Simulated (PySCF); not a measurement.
## Electronic structure of C₂H₁₂N₂OSi₄ (SMILES C=N[SiH2]N([SiH3])[SiH2]C(=O)[SiH3]) in real space

Input file:

```
{"job": {"kind": "nmr", "xc": "PBE0", "basis": "pcSseg-1"}, "charge": 0, "multiplicity": 1}
C     -3.955314    -0.652752     0.779520
N     -2.911278    -0.033968     1.064523
Si    -1.987480     1.168123     0.246442
N     -0.493952     0.387131    -0.198498
Si    -0.517703    -0.867549    -1.451548
Si     0.906332     0.785538     0.694329
C      2.261056    -0.210329    -0.220889
O      1.902562    -0.926114    -1.141788
Si     4.131483    -0.184720     0.214104
H     -4.316309    -1.425860     1.454599
H     -4.565738    -0.474614    -0.110097
H     -1.724507     2.147157     1.295927
H     -2.542081     1.789398    -0.959195
H     -0.187070    -2.173562    -0.890628
H     -1.965564    -0.961192    -1.756241
H      0.081531    -0.361785    -2.682501
H      0.924545     0.359980     2.097694
H      1.260020     2.205444     0.578891
H      4.898337    -0.418145    -1.004599
H      4.359752    -1.253114     1.185286
H      4.432458     1.117876     0.804196
```

Command:

```sh
OMP_NUM_THREADS=1 python probes_run.py task.json out
```

Geometry: GFN2-xTB.

The calculation used PBE0/pcSseg-1, SCF density, gas phase, non-relativistic in PySCF 2.14.0.

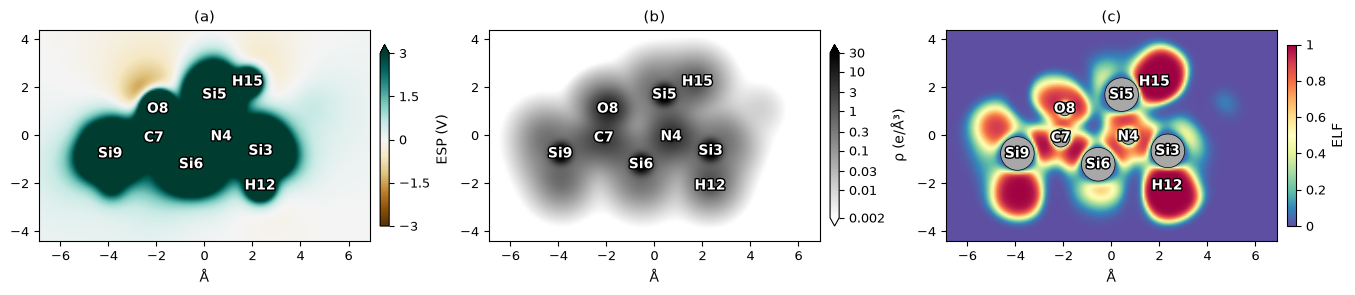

Figure 1. (a) molecular electrostatic potential; (b) total electron density; (c) electron localisation function on the plane of atoms N4, Si3 and H12. Grey discs cover the atomic cores in the ELF map.

> What does the map show?

Atoms in the plane: Si, N, C, O and H.
C–O (1.22 Å): ρ at the midpoint is about 3.2 e/Å³; the ELF peaks at about 0.85 between the atoms: a short, multiple covalent bond.
Si–N (1.71 Å): the density is about 1.1 e/Å³ at the midpoint; the ELF peaks at about 0.90 between the atoms: a polar covalent bond.
C–Si (1.91 Å): ρ at the midpoint is about 0.93 e/Å³; the ELF peaks at about 1 between the atoms, as expected for localised, covalent bonding.
Si–N (1.77 Å): ρ at the midpoint is about 0.95 e/Å³; the ELF peaks at about 0.90 between the atoms: a shared but strongly polarised pair.
Si–H (1.46 Å): ρ at the midpoint is about 0.83 e/Å³; the ELF climbs to about 1 towards the hydrogen, as it does in any bond to H.
The ELF also peaks beside O8, away from the bonds: lone-pair regions.
In this plane, outside the dense part of the molecule, the potential is most negative (−1.4 V) near O8.

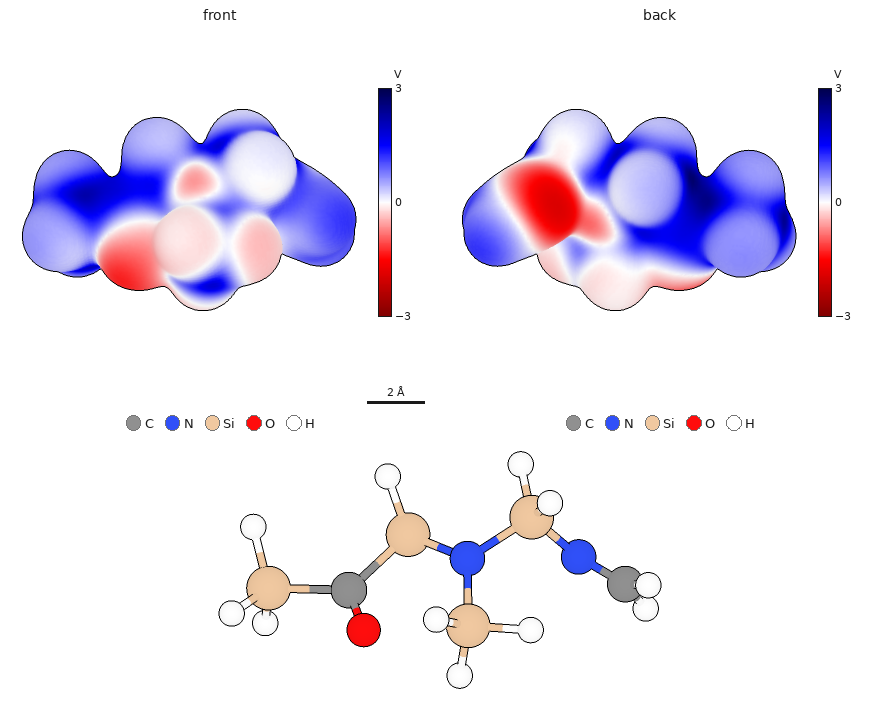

Figure 2. The electrostatic potential painted on the density surface at 0.004 e/bohr³, seen from the front and from behind; red is negative and blue positive. The bare structure is drawn below in the same view.

> Where is the surface potential most negative and most positive?

The most negative region (about −1.8 V) lies over N2, the most positive (about +2.5 V) over Si6 and Si9. N2 is a likely acceptor of a hydrogen bond.

> What dipole moment does the calculation give?

Its dipole moment is 1.18 D.

Run time: the PBE0/pcSseg-1 NMR shielding run behind this (21 atoms in its input) needed 6 min (wall time) on one thread of Intel Xeon at 2.5 GHz, with a peak memory of 1.1 GiB. The host was shared with other jobs.
